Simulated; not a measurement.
# N₂ on a two-dimensional sheet of Si of the honeycomb type: a line through a two-coordinate scan

How does the energy of N₂ on a two-dimensional sheet of Si of the honeycomb type (8 atoms of substrate and one adsorbate in a 2 × 2 cell) vary with distance N9-N10, at height of the N2 axis above the plane of Si1 = 1.44 Å?

Program: an electronic-structure code. Level of theory: DFT PBE+D3(BJ), scalar-relativistic, plane waves, PAW. These are calculated values, not measurements.

4 further runs of the same task are left out: 4 set aside as unsound or not needed. Runs told in other sessions of the task aren't counted.

### 1 Starting point

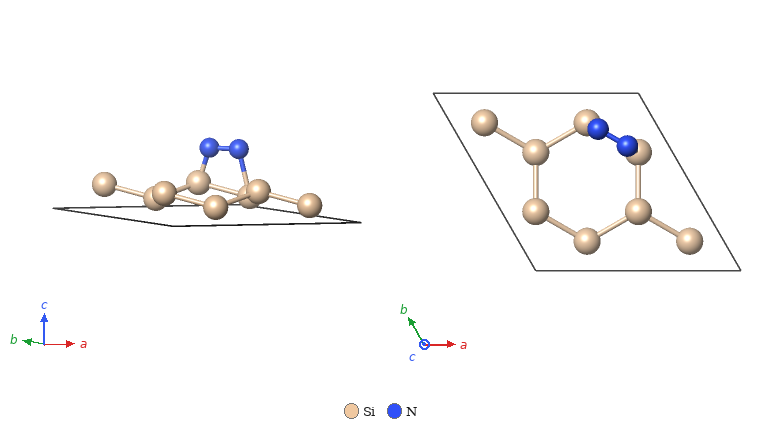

The starting structure, seen from the side (left, normal up) and from above (right) (silicon light orange, nitrogen blue; 1×1 surface cells, with atoms on the cell's edges repeated; the outline under the slab is one cell, and the vacuum is left out).

As a file:

```cif
data_structure
_symmetry_space_group_name_H-M 'P 1'
_symmetry_Int_Tables_number 1
_cell_length_a 7.6951
_cell_length_b 7.6951
_cell_length_c 18.4708
_cell_angle_alpha 90.000
_cell_angle_beta 90.000
_cell_angle_gamma 120.000
_cell_volume 947.19
loop_
_atom_site_label
_atom_site_type_symbol
_atom_site_fract_x
_atom_site_fract_y
_atom_site_fract_z
_atom_site_occupancy
Si1 Si 0.16667 0.33333 0.24205 1
Si2 Si 0.16667 0.83333 0.24205 1
Si3 Si 0.66667 0.33333 0.24205 1
Si4 Si 0.66667 0.83333 0.24205 1
Si5 Si 0.33333 0.16667 0.21656 1
Si6 Si 0.33333 0.66667 0.21656 1
Si7 Si 0.83333 0.16667 0.21656 1
Si8 Si 0.83333 0.66667 0.21656 1
N1 N 0.70239 0.79761 0.32001 1
N2 N 0.79761 0.70239 0.32001 1
```

This is the geometry of the first run shown, built on a cell relaxed beforehand with the same method.

### 2 What is varied

Atoms count from 1 in the order of the input.

N2 lies flat over one site of a rigid substrate while its bond length and height are varied.

First coordinate, distance N9-N10: 8 values from 1.000 to 3.000 Å. Second coordinate, height of the N2 axis above the plane of Si1: 8 values from 0.80 to 3.60 Å.

Nothing else is relaxed. Points are written as (first, second).

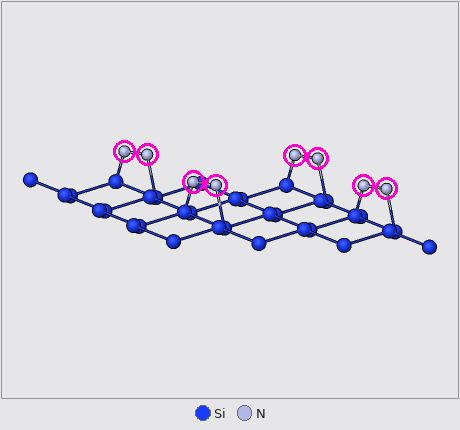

The geometry at (1.269 Å, 1.44 Å). Rings mark the moved atoms.

### 3 Point (1.269 Å, 1.44 Å)

A dipole layer in the vacuum cancels the field that periodic copies would set up if the slab's two faces differ.

Contents of input.yaml:

```yaml
crystal:
  lattice:
    - [7.6950509495, 0.0, 0.0]
    - [-3.8475254748, 6.6641096057, 0.0]
    - [0.0, 0.0, 18.4707979143]
  atoms:
    - { symbol: Si, position: [0.1666666667, 0.3333333333, 0.2420468209] }
    - { symbol: Si, position: [0.1666666667, 0.8333333333, 0.2420468209] }
    - { symbol: Si, position: [0.6666666667, 0.3333333333, 0.2420468209] }
    - { symbol: Si, position: [0.6666666667, 0.8333333333, 0.2420468209] }
    - { symbol: Si, position: [0.3333333333, 0.1666666667, 0.2165580512] }
    - { symbol: Si, position: [0.3333333333, 0.6666666667, 0.2165580512] }
    - { symbol: Si, position: [0.8333333333, 0.1666666667, 0.2165580512] }
    - { symbol: Si, position: [0.8333333333, 0.6666666667, 0.2165580512] }
    - { symbol: "N", position: [0.7023942404, 0.7976057596, 0.3200077193] }
    - { symbol: "N", position: [0.7976057596, 0.7023942404, 0.3200077193] }
basis:
  ecutwfc: 420
kpoints:
  mp_grid: { grid: [6, 6, 1] }
hamiltonian:
  xc: pbe
  pseudopotentials: { kind: paw, paw: { folder: soft_1 } }
  dispersion: d3bj
scf:
  occupations: { method: gaussian, width: 0.1 }
output:
  forces: true
  eigenvalues: true
  write_density: true
  write_potential: true
  elf: true
  volumetric_format: npy
efield:
  axis: 3
  dipole_correction: true
  ramp_width: 0.04
```

Command:

```
$ dft run input.yaml --threads 1 --pin off --max-ram 3072MiB --backend cpu --events-out ev --progress --plain --runs-dir out
```

What it wrote (excerpt; [...] marks lines left out):

```text
Warning: RAYON_NUM_THREADS=1 ignored (pool sized by the plan → 1); use --threads N
[...]
Pseudopotentials: kind: paw
Pseudopotential: Si, paw, valence charge 4, recommended cutoff 420 eV (normal), <dir>
Pseudopotential: N, paw, valence charge 5, recommended cutoff 420 eV (normal), <dir>
Functional definition: PBE
[...]
Crystal: 10 atoms, lattice volume = 947.195 Å³
Basis set: ecut = 420 eV, 18439 PW (Γ), exchange–correlation on 108×108×250 points (8 copies of the dense FFT grid, shifted against one another)
Bands: 31, of which v1, the nominal top of the filled ones, is band 21 counted from 1 (20 counted from 0)
Symmetry: 2 space group operations
Space group: Cm (ITA 8), of the structure as read, at distance tolerance 9.8e-5 Å
k-points: 13 of 36 (time reversal used)
[...]
SCF iter   1: F=—  HF=-5851.342695 eV  |F-HF|=—  |Δ(HF+E_count)|=         —  Δρ=4.05e-2  dr2=2.57e1  ethr=3.10e-3  p=0.000 e·Å  D=1.49e-9 V/Å  ΔV_dip=-0.00 eV  dr2_dipole=9.39e-1  V_vac-E_F(+/−)=6.66/6.66 eV  ⟨swp⟩=14.9  Hψ=3255  notcnv=0
[...]
SCF iter  13: F=-5847.076445 eV  HF=-5847.076444 eV  |F-HF|=4.14e-7  |Δ(HF+E_count)|=   6.06e-7  Δρ=1.44e-6  dr2=2.87e-8  ethr=2.38e-10  p=-0.232 e·Å  D=-4.43e-2 V/Å  ΔV_dip=0.82 eV  dr2_dipole=7.56e-10  V_vac-E_F(+/−)=5.41/4.59 eV  ⟨swp⟩=11.0  Hψ=3195  notcnv=0
[...]
WARN: The output density's exchange-correlation potential varies sharply where the density is thin. Do not read a vacuum level from v_tot or v_xc, or from such a field of the output density. On a cell that repeats whose density bears no net charge and no dipole along the vacuum's axis use [...]
SCF converged after 13 iterations
Free energy (F): -5847.076445 eV
[...]
E sigma→0 (E₀):  -5847.069811 eV
Entropy (-TS):   -0.013267 eV (-1.327 meV/atom)
Fermi energy:    -2.886073 eV
Dipole field:    D = -0.044332 V/Å  (p = -0.232059 e·Å, saw-weighted, corrected)
Work function:   Φ+ = 5.4092 eV   Φ− = 4.5903 eV
Levels:          The Fermi level and band energies are counted from a zero that moves with the ramp; work functions are not
[...]
--- Forces (eV/Å), atoms counted from 1 ---
  atom   1  Si    -0.00216802     0.00125171    -0.00592474
  atom   2  Si     0.74483015    -0.02598520    -0.35205889
  atom   3  Si     0.39491892    -0.63204923    -0.35205889
  atom   4  Si    -3.44867863     1.99109553    -9.78504326
  atom   5  Si    -0.04583413     0.02646235     0.00177259
  atom   6  Si    -0.86201094    -0.06432988    -0.26626561
  atom   7  Si    -0.37529416     0.77868832    -0.26626561
  atom   8  Si     0.77275218    -0.44614868    -0.35623503
[...]
--- Band table (eV; the first three rows and the last of 13) ---
[...]
```

It took 71 s on 1 thread of Arm Neoverse V1, shared host; peak memory 0.86 GiB.

From the log: work function 5.41 eV (top face), 4.59 eV (bottom face); dipole along +c -0.232 e·Å per cell.

The maps below are laid out on this run's own conventional cell (a, b, c = 13.328, 7.695, 18.471 Å).

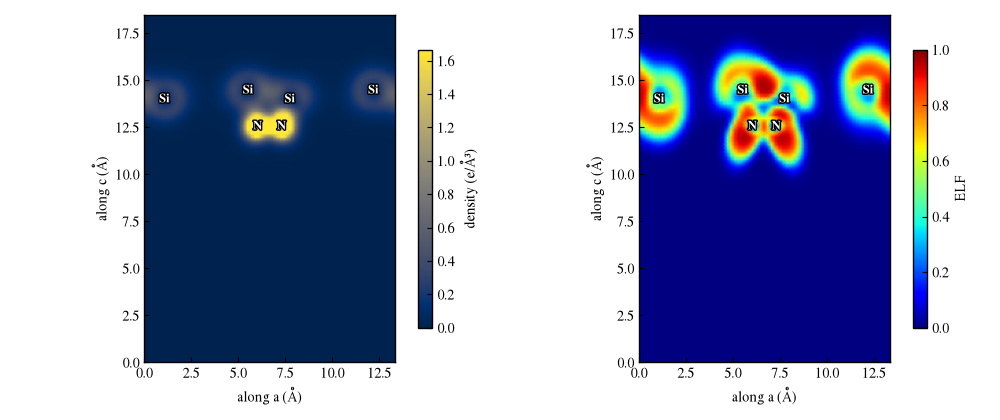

Density (left) and ELF (right) in a lattice plane of the grid's cell (edges 13.33 and 18.47 Å, at 0.250 of the third edge), which holds Si and N. Only atoms in the plane are labelled; the density scale stops at 1.67 e/Å³. Both are smooth fields of the valence electrons: close to the nuclei they are not physical.

The highest ELF values outside the cores: 0.96 on the Si–Si line, 1.1 Å from Si; 0.95 beside N, off the lines to its neighbours, 0.8 Å from N; 0.92 on the N–Si line, 0.6 Å from N.

### 4 Point (1.531 Å, 1.44 Å)

input.yaml: that of step 3 with these lines changed.

```diff
@@ -14,4 +14,4 @@
     - { symbol: Si, position: [0.8333333333, 0.6666666667, 0.2165580512] }
-    - { symbol: "N", position: [0.7023942404, 0.7976057596, 0.3200077193] }
-    - { symbol: "N", position: [0.7976057596, 0.7023942404, 0.3200077193] }
+    - { symbol: "N", position: [0.6925654705, 0.8074345295, 0.3200077193] }
+    - { symbol: "N", position: [0.8074345295, 0.6925654705, 0.3200077193] }
 basis:
@@ -29,6 +29,2 @@
   eigenvalues: true
-  write_density: true
-  write_potential: true
-  elf: true
-  volumetric_format: npy
 efield:
```

Command:

```
$ dft run input.yaml --threads 1 --pin off --max-ram 3072MiB --backend cpu --events-out ev --progress --plain --runs-dir out
```

What it wrote (excerpt; [...] marks lines left out):

```text
Warning: RAYON_NUM_THREADS=1 ignored (pool sized by the plan → 1); use --threads N
[...]
Pseudopotentials: kind: paw
Pseudopotential: Si, paw, valence charge 4, recommended cutoff 420 eV (normal), <dir>
Pseudopotential: N, paw, valence charge 5, recommended cutoff 420 eV (normal), <dir>
Functional definition: PBE
[...]
Crystal: 10 atoms, lattice volume = 947.195 Å³
Basis set: ecut = 420 eV, 18439 PW (Γ), exchange–correlation on 108×108×250 points (8 copies of the dense FFT grid, shifted against one another)
Bands: 31, of which v1, the nominal top of the filled ones, is band 21 counted from 1 (20 counted from 0)
Symmetry: 2 space group operations
Space group: Cm (ITA 8), of the structure as read, at distance tolerance 9.8e-5 Å
k-points: 13 of 36 (time reversal used)
[...]
SCF converged after 10 iterations
Free energy (F): -5845.823161 eV
[...]
E sigma→0 (E₀):  -5845.819162 eV
Entropy (-TS):   -0.007998 eV (-0.800 meV/atom)
Fermi energy:    -3.206677 eV
Dipole field:    D = -0.071832 V/Å  (p = -0.376005 e·Å, saw-weighted, corrected)
Work function:   Φ+ = 5.9964 eV   Φ− = 4.6696 eV
Levels:          The Fermi level and band energies are counted from a zero that moves with the ramp; work functions are not
[...]
--- Forces (eV/Å), atoms counted from 1 ---
  atom   1  Si     0.01264209    -0.00729891     0.02606937
  atom   2  Si     0.66790803    -0.09302850    -0.22955028
  atom   3  Si     0.41451906    -0.53191108    -0.22955028
  atom   4  Si    -2.57101965     1.48437889   -11.66073620
  atom   5  Si    -0.07802116     0.04504554     0.06504969
  atom   6  Si    -0.91035020    -0.06704612    -0.26672054
  atom   7  Si    -0.39711146     0.82190946    -0.26672054
  atom   8  Si     0.24084842    -0.13905390     0.26206304
[...]
--- Band table (eV; the first three rows and the last of 13) ---
[...]
```

It took 47 s on 1 thread of Arm Neoverse V1, shared host; peak memory 0.83 GiB.

Read from this run: work function 6.00 eV (top face), 4.67 eV (bottom face); dipole along +c -0.376 e·Å per cell.

### 5 The run at (1.845 Å, 1.44 Å)

input.yaml: that of step 4 with these lines changed.

```diff
@@ -14,4 +14,4 @@
     - { symbol: Si, position: [0.8333333333, 0.6666666667, 0.2165580512] }
-    - { symbol: "N", position: [0.6925654705, 0.8074345295, 0.3200077193] }
-    - { symbol: "N", position: [0.8074345295, 0.6925654705, 0.3200077193] }
+    - { symbol: "N", position: [0.6807859523, 0.8192140477, 0.3200077193] }
+    - { symbol: "N", position: [0.8192140477, 0.6807859523, 0.3200077193] }
 basis:
```

Command:

```
$ dft run input.yaml --threads 1 --pin off --max-ram 3072MiB --backend cpu --events-out ev --progress --plain --runs-dir out
```

What it wrote (excerpt; [...] marks lines left out):

```text
Warning: RAYON_NUM_THREADS=1 ignored (pool sized by the plan → 1); use --threads N
[...]
Pseudopotentials: kind: paw
Pseudopotential: Si, paw, valence charge 4, recommended cutoff 420 eV (normal), <dir>
Pseudopotential: N, paw, valence charge 5, recommended cutoff 420 eV (normal), <dir>
Functional definition: PBE
[...]
Crystal: 10 atoms, lattice volume = 947.195 Å³
Basis set: ecut = 420 eV, 18439 PW (Γ), exchange–correlation on 108×108×250 points (8 copies of the dense FFT grid, shifted against one another)
Bands: 31, of which v1, the nominal top of the filled ones, is band 21 counted from 1 (20 counted from 0)
Symmetry: 2 space group operations
Space group: Cm (ITA 8), of the structure as read, at distance tolerance 9.8e-5 Å
k-points: 13 of 36 (time reversal used)
[...]
SCF converged after 10 iterations
Free energy (F): -5844.180050 eV
[...]
E sigma→0 (E₀):  -5844.175676 eV
Entropy (-TS):   -0.008748 eV (-0.875 meV/atom)
Fermi energy:    -3.366454 eV
Dipole field:    D = -0.088357 V/Å  (p = -0.462505 e·Å, saw-weighted, corrected)
Work function:   Φ+ = 6.3152 eV   Φ− = 4.6832 eV
Levels:          The Fermi level and band energies are counted from a zero that moves with the ramp; work functions are not
[...]
--- Forces (eV/Å), atoms counted from 1 ---
  atom   1  Si     0.00825298    -0.00476486     0.12195028
  atom   2  Si     0.25900777    -0.14701680     0.01693902
  atom   3  Si     0.25682417    -0.15079891     0.01693902
  atom   4  Si    -1.23589143     0.71354225   -13.68095016
  atom   5  Si    -0.10727346     0.06193436     0.16321554
  atom   6  Si    -0.78657551    -0.16319757    -0.23628358
  atom   7  Si    -0.25195451     0.76279316    -0.23628358
  atom   8  Si     0.04547206    -0.02625331     0.27431857
[...]
--- Band table (eV; the first three rows and the last of 13) ---
[...]
```

Run time: 44 s. Hardware: 1 thread of Arm Neoverse V1, shared host; peak memory 0.83 GiB.

From the log: work function 6.32 eV (top face), 4.68 eV (bottom face); dipole along +c -0.463 e·Å per cell.

[end of part 1 of 2]
